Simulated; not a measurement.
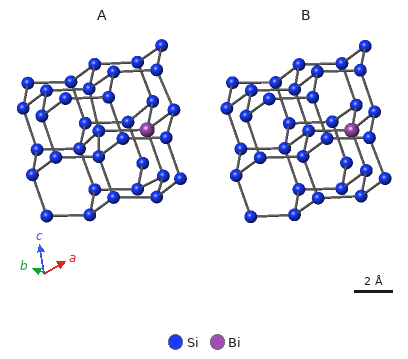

Two geometries of a defect cell of composition Si127Bi (cell charge −1), drawn at one scale. One is the start of a relaxation, the other its converged end. A ball-and-stick model of the atoms within 5.8 Å of the atom that moves most (axes of the cell of the calculation (origin shifted)), seen slightly off an axis.

These are results of DFT, PBEsol, PAW, plane waves, not measurements. Set-up: plane-wave cutoff 420 eV; k-point mesh 1 × 1 × 1; mesh shifted by (0.25, 0.25, 0.25); collinear spin; atoms relaxed in a fixed cell; force threshold 0.03 eV/Å; at most 80 steps.

> Which geometry has the lower energy?

Structure A is the relaxed one. The atoms of the start lie slightly off their symmetric places, so part of the fall in energy undoes that. The energy falls by 3.150 eV per cell of the calculation in 5 geometry steps. The largest force component goes from 3.4 to 0.016 eV/Å. The largest moves, 0.31 Å, are those of Si atoms. By element the largest moves are Si 0.31 Å, Bi 0.04 Å. The lattice vectors keep their values. Near-neighbour distances that change, for instance: Bi–Si 2.315 → 2.640 Å, Bi–Si 2.347 → 2.649 Å, Bi–Si 2.360 → 2.638 Å, Si–Si 2.400 → 2.330 Å. Among the angles between lasting bonds that change: Si–Si–Si 109.9° → 102.2°, Si–Si–Si 109.5° → 102.5°, Si–Si–Bi 109.7° → 102.7°. The program noted that the starting moments weren't kept.

Limits of the set-up: the cell is charged, on a uniform background, and energies carry no finite-size correction.

Run time: the run behind this (128 atoms in its input, 3 SCF iterations) took 9.9 s on one NVIDIA GB200 GPU, with 8 threads of Arm Neoverse V2. Command: `dft run in.yaml --threads 8 --pin off --max-ram 118750MiB --runs-dir r --events-out ev --progress --plain --backend cuda --devices 0, --max-vram 170GiB`. The host was shared with other jobs. The program was a development build.
